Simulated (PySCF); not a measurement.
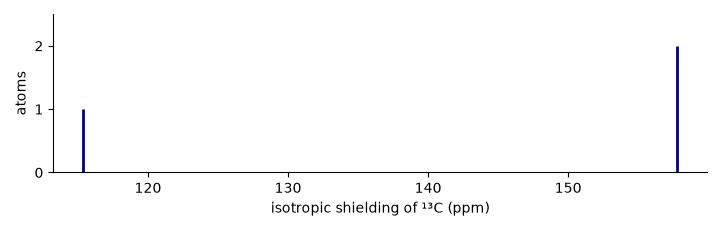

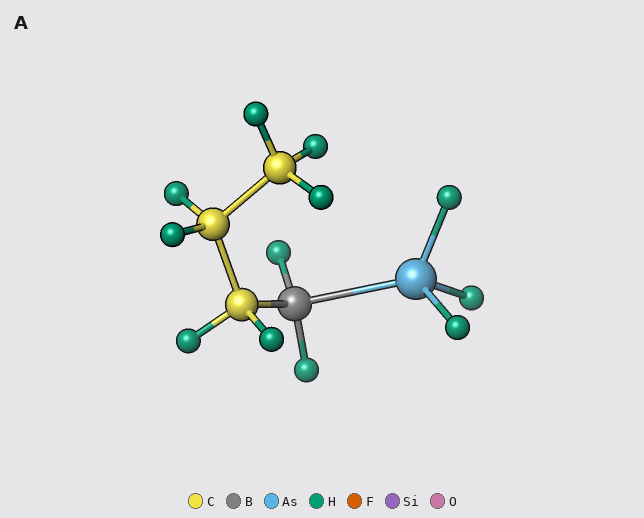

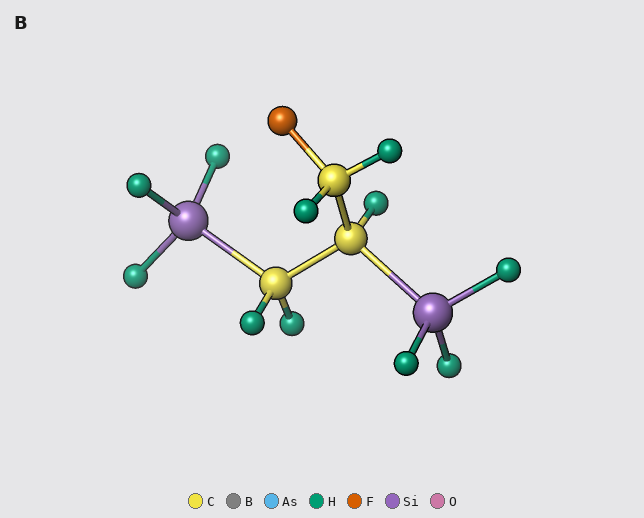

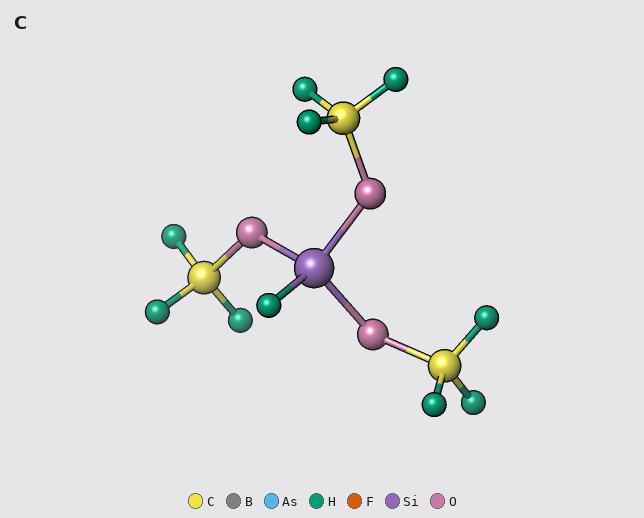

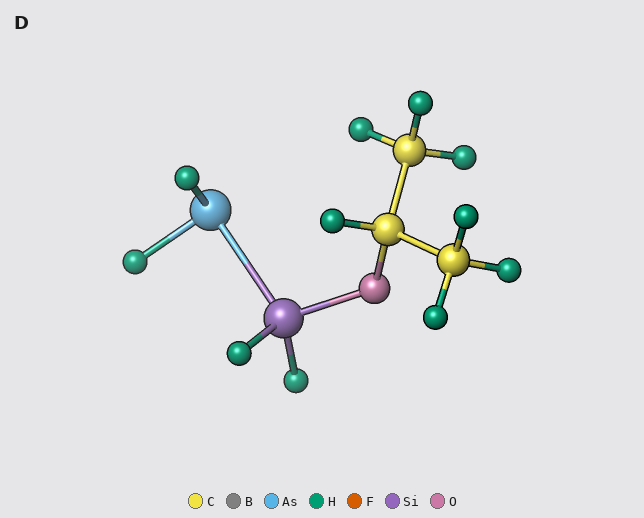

The sticks are computed shieldings of one of the molecules, for one fixed geometry (PBE0-D3(BJ)/def2-SVP) with near-equal lines merged to their mean. Low shielding means a high chemical shift. Method: GIAO PBE0/pcSseg-1 NMR shielding, non-relativistic, gas phase (PySCF 2.14.0).

**Which molecule gives this pattern?**

D, `CC(C)O[SiH2][AsH2]`. Its 3 C atoms give lines at 115.4, 157.8 (2 atoms) ppm.

Timing: 4 timed runs behind this (PBE0/pcSseg-1 NMR shielding; inputs of 17 atoms) needed 20 to 26 s of wall time each, on one thread (processor not recorded).
